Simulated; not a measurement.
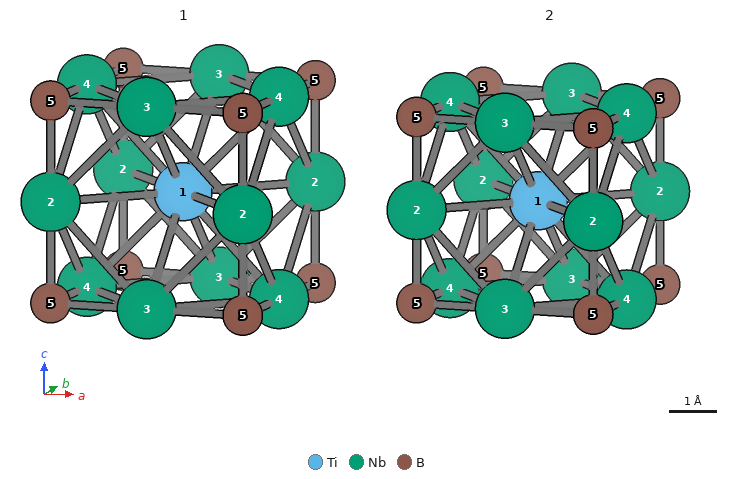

Two geometries of a crystal of TiNb3B (a generated structure, set up in Pm-3m) (coarse preliminary run), drawn at one scale. One is the start of a relaxation, the other its converged end. The picture is a ball-and-stick view of the cell of the calculation, seen slightly off an axis.

Level of theory: DFT PBE, scalar-relativistic, plane waves, PAW. Set-up: plane-wave cutoff 420 eV; k-point mesh 4 × 4 × 4; occupations gaussian; smearing width 0.1 eV; no spin polarisation; cell and atoms relaxed; force threshold 0.04 eV/Å; at most 70 steps.

Question: Which of the two is the end point?

Answer: Structure 1 is the relaxed one. The atoms keep their places relative to the cell (all moves are under 0.005 Å). The drawn cell changes as follows: a = b = c 4.040 → 4.394 Å (+8.8 %); the volume changes by +28.7 %. Some distances before and after: Ti1–Nb2 2.857 → 3.107 Å, Nb2–Nb3 2.857 → 3.107 Å, Nb2–B5 2.020 → 2.197 Å. The space group stays Pm-3m (No. 221). After 4 accepted moves (5 points after the start) the energy has fallen by 635 meV per atom. All forces vanish by symmetry, so only the cell relaxes. Pressure: 64.12 GPa at the start and 0.31 GPa at the end. At 1 point the geometry stayed and the basis and grid were re-selected for the new cell (energy shift of 4.0 meV per atom at most each time). Cost: 7.4 s on 1 thread of AMD EPYC 7R43 64-Core Processor (Zen 3), with other jobs on the host, peak memory 0.43 GiB.

Limits of the set-up: the k-point mesh may be coarse for a cell with partly filled bands.
